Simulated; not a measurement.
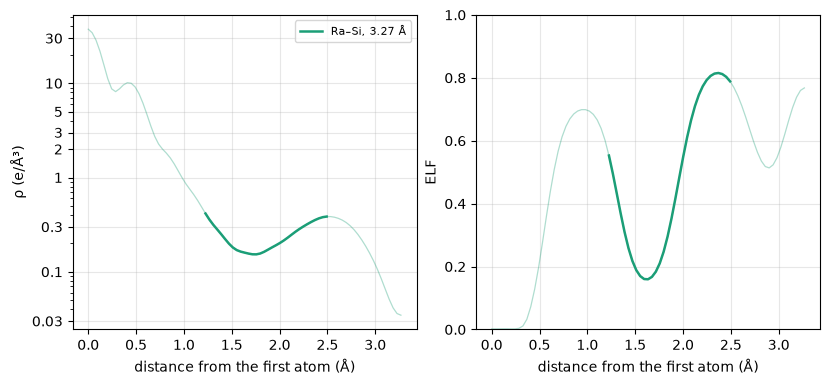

Figure. Ra$_{3}$Si$_{11}$ (slab). Valence electron density and ELF along straight lines between neighbouring atoms. Thin, pale parts lie inside the atomic spheres.

Built by placing these elements on a known structure type; not relaxed (largest force 0.4 eV/Å).

Level of theory: DFT PBE, scalar-relativistic, plane waves, PAW.

In a PAW calculation such maps are meaningful between the atoms, not at the nuclei.

What can be read from the curves?

Ra–Si (3.27 Å): the density is about 0.16 e/Å³ at the midpoint; the ELF peaks at about 0.80 in the valence shell of Si, 0.9 Å from its nucleus, and drops to about 0.15 between the two atoms.

Cost: the PBE single point behind this (14 atoms in its input) took 86 s on 2 threads of Arm Neoverse V1, with a peak memory of 2.5 GiB. The host was shared, so the time is rough. The program was a development build.
